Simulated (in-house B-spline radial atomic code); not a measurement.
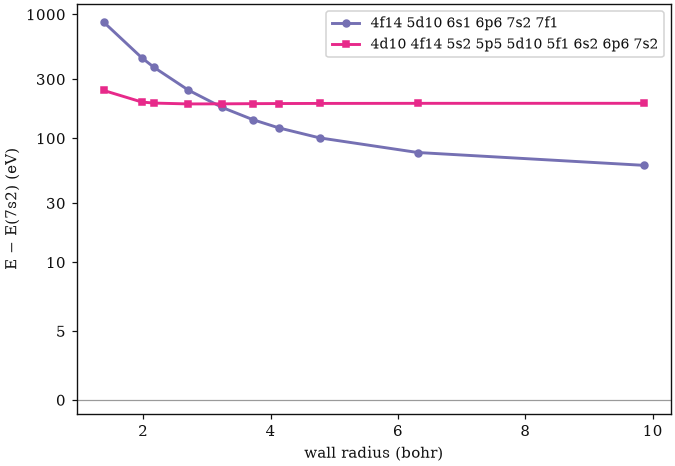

Ac⁺ (Z = 89, 88 electrons) in the configuration [Rn] 7s2. It is put inside a hard spherical wall of varying radius. Computed with an in-house B-spline radial code: scalar-relativistic (spin-free one-electron X2C) Hartree-Fock, spin-polarised, average of configuration, Fermi nucleus, hard spherical wall, basis-set limit. The plot shows the energy of other fillings against the starting one at the same radius, on a scale that is linear within ±10 eV and logarithmic beyond.

> Does confinement change the order of these fillings?

Against 7s2: 4f14 5d10 6s1 6p6 7s2 7f1 lies 60.5 eV above it at 9.86 bohr and never crosses it, ending at 865.5 eV at 1.38 bohr; 4d10 4f14 5s2 5p5 5d10 5f1 6s2 6p6 7s2 lies 191.5 eV above it at 9.86 bohr and never crosses it, ending at 243.2 eV at 1.38 bohr. At the tightest wall the lowest of the fillings run is 7s2; others weren't tried.

Timing: 30 timed runs behind this needed 0.17 to 0.3 s of wall time each (median 0.22 s), on one thread (processor not recorded).
